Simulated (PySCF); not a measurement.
C₅H₉BOSi

Input

```
{"job": {"kind": "nmr", "xc": "PBE0", "basis": "pcSseg-1"}, "charge": 0, "multiplicity": 1}
C      1.859609    -0.452028    -1.042879
C      0.832743    -0.377847    -0.202965
C      0.182665    -1.626954     0.341649
O     -1.109073    -1.886907    -0.189303
B     -2.067236    -0.975366    -0.294633
Si    -1.687002     0.882839     0.235747
C      0.223010     0.891008     0.210894
C      0.968054     1.935474     0.557894
H      2.311165     0.434408    -1.453900
H      2.277945    -1.394983    -1.353606
H      0.097238    -1.544117     1.433510
H      0.794834    -2.503752     0.106524
H     -3.064883    -1.410476    -0.743479
H     -2.113767     1.981831    -0.646430
H     -2.076274     1.296290     1.599485
H      0.516191     2.866856     0.854593
H      2.047782     1.895754     0.576988
```

Run with:

```sh
OMP_NUM_THREADS=1 python probes_run.py task.json out
```

Geometry: GFN2-xTB.

Level of theory: PBE0/pcSseg-1, SCF density, gas phase, non-relativistic in PySCF.

Predict the electron density and electron localisation function between the atoms.

Answer. C–C (1.33 Å): ρ at the midpoint is about 2.3 e/Å³; the ELF peaks at about 0.90 between the atoms: a multiple bond.
C–Si (1.91 Å): ρ at the midpoint is about 0.89 e/Å³; the ELF peaks at about 0.95 between the atoms: a shared electron pair.
Si–B (1.97 Å): ρ at the midpoint is about 0.85 e/Å³; the ELF peaks at about 1 between the atoms; localised, covalent bonding.
C–H (1.08 Å): the density is about 2 e/Å³ at the midpoint; the ELF climbs to about 1 towards the hydrogen, as it does in any bond to H; an ordinary covalent bond to hydrogen.

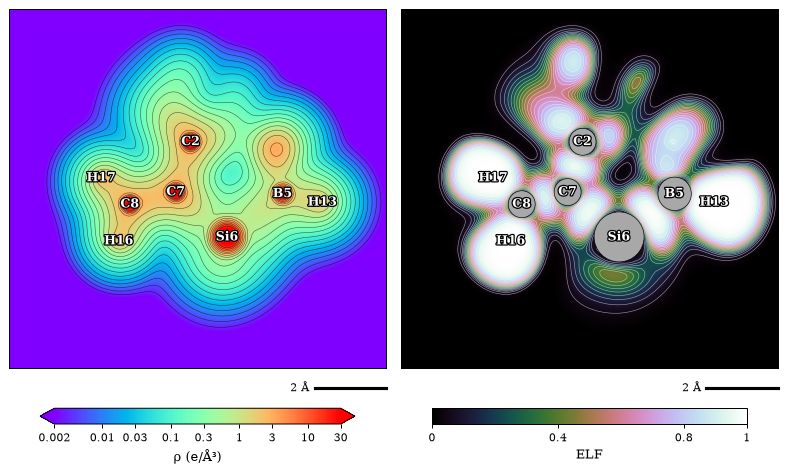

Computed electron density and electron localisation function on the plane of atoms C2, C7 and C8, in this order. Grey discs cover the atomic cores in the ELF map. 

Time and hardware: the PBE0/pcSseg-1 NMR shielding run behind this (17 atoms in its input) took 66 s of wall time on one thread of Arm Neoverse N1, with a peak memory of 0.84 GiB. The host was shared with other jobs.
